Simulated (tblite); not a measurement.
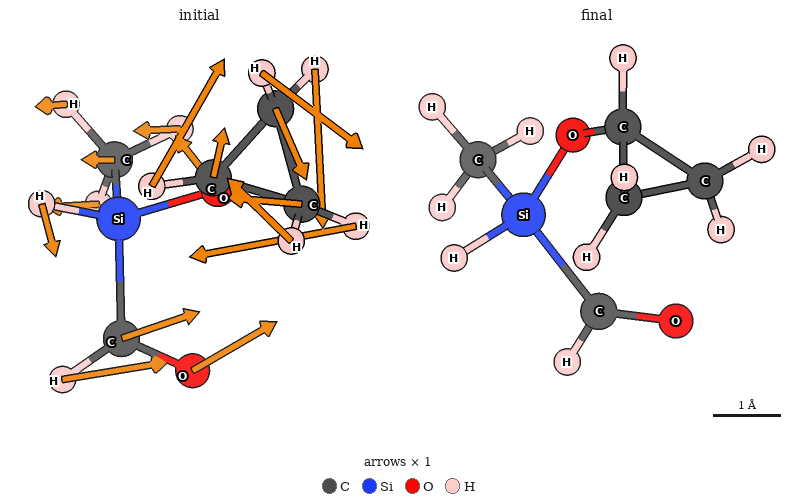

The structure of C$_{5}$H$_{10}$O$_{2}$Si before (left) and after (right) a relaxation, at one scale. The orange arrows give the displacements, at their true length.

The picture is a ball-and-stick view, seen from a free direction.

The calculation used tblite 0.8.0, GFN2-xTB geometry optimisation, gas phase. 

**Summarise the run.**

An H atom moves most after the best rigid fit: 2.69 Å. Largest moves by element: H 2.69 Å, O 1.56 Å, C 1.27 Å, Si 0.15 Å. Near-neighbour distances that change, for instance: O–Si 1.717 → 1.611 Å, C–Si 1.848 → 1.930 Å, C–C 1.548 → 1.496 Å, C–H 1.122 → 1.079 Å. Among the angles between lasting bonds that change: Si–O–C 113.9° → 136.0°, O–C–H 123.9° → 109.4°, O–C–C 111.2° → 121.9°. Among other motions, torsion angles change about C–O by about 160°, C–Si by about 45°, O–Si by about 45°. Over 269 geometry steps the energy falls by 0.937 eV. The run took 3.4 s on 1 thread of Arm Neoverse N1 (shared host).
